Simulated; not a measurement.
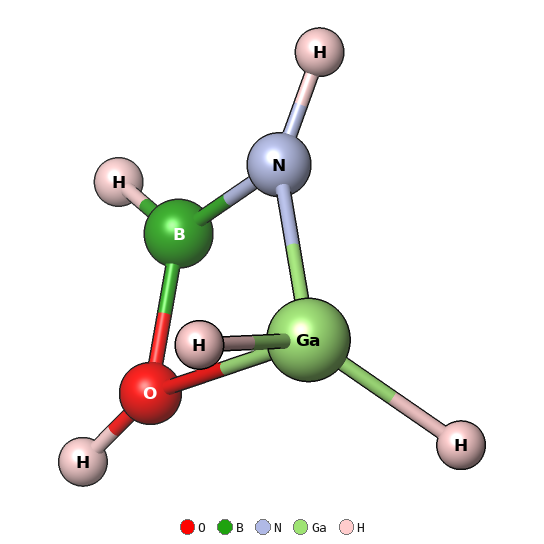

Starting geometry of the run.

Input:

```yaml
crystal:
  periodic: [false, false, false]
  atoms:
    - {symbol: O, position_ang: [-0.746838, 0.927610, -0.306260]}
    - {symbol: B, position_ang: [0.342393, 0.928673, 0.606628]}
    - {symbol: N, position_ang: [0.877612, -0.338954, 0.618395]}
    - {symbol: Ga, position_ang: [-0.272439, -1.207404, -0.644027]}
    - {symbol: H, position_ang: [-1.253469, 1.724062, -0.456468]}
    - {symbol: H, position_ang: [0.643480, 1.921895, 1.200996]}
    - {symbol: H, position_ang: [1.659404, -0.635942, 1.171203]}
    - {symbol: H, position_ang: [-1.485750, -2.013733, -0.067756]}
    - {symbol: H, position_ang: [0.235607, -1.306208, -2.122710]}
basis:
  gaussian: {orbitals: "6-31G*"}
hamiltonian: {xc: {name: r2SCAN}, dispersion: d3bj}
md: {timestep: 1 fs, n_steps: 30, ensemble: nve, temperature: 500, initial_velocities: maxwell_boltzmann, seed: 886}
```

It was started with:

```sh
dft run in.yaml --threads 2 --pin off --events-out ev --progress --plain --max-ram 4352MiB
```

What the program printed (its end):

```
mean field -56664.39900185 eV, -2082.3782548089 hartree, gradient 9.6e-6 eV, S^2 0.000000; 1 other end points of the search recorded, 0 dependent functions left out
the calculation of the forces begins
reference -56664.39901662 eV, -2082.3782553516 hartree; 28, 28 occupied and 62, 62 virtual orbitals, 1076 factors
md step    30: t =    30.00 fs  T =   287.5 K  F+E_penalty+E_count = -56664.44073773 eV  E_kin = 0.260158 eV  conserved = -56664.18058003 eV  (28 SCF iters)
Total energy: -56664.44075250 eV, -2082.3797891169 hartree
Atom 0 at    -0.776725     0.931965    -0.301561 Å, force     0.331121    -0.096757    -0.160441 eV/Å
Atom 1 at     0.340694     0.926121     0.655550 Å, force    -0.574128     0.597915     0.141710 eV/Å
Atom 2 at     0.942031    -0.302073     0.590847 Å, force    -0.261807    -1.322642    -0.252040 eV/Å
Atom 3 at    -0.278622    -1.209466    -0.644180 Å, force     0.381540     0.374504    -0.752227 eV/Å
Atom 4 at    -0.950191     1.667622    -0.921788 Å, force     0.261531    -0.238280     0.572296 eV/Å
Atom 5 at     0.528177     1.843837     1.430107 Å, force    -0.046380    -0.116141    -0.475702 eV/Å
Atom 6 at     1.500482    -0.795830     1.279486 Å, force     0.056035     0.534810     0.000269 eV/Å
Atom 7 at    -1.492954    -2.031171    -0.069301 Å, force     0.133627     0.077836     0.042809 eV/Å
Atom 8 at     0.238843    -1.406018    -2.199110 Å, force    -0.281540     0.188755     0.883327 eV/Å
Dipole moment:     0.019323     0.245505     0.001743 e Å
```

The run converged.

Timing: the run behind this (9 atoms in its input) took 91 s of wall time on 2 threads of Arm Neoverse V2. The host was shared with other jobs. The program was a development build.
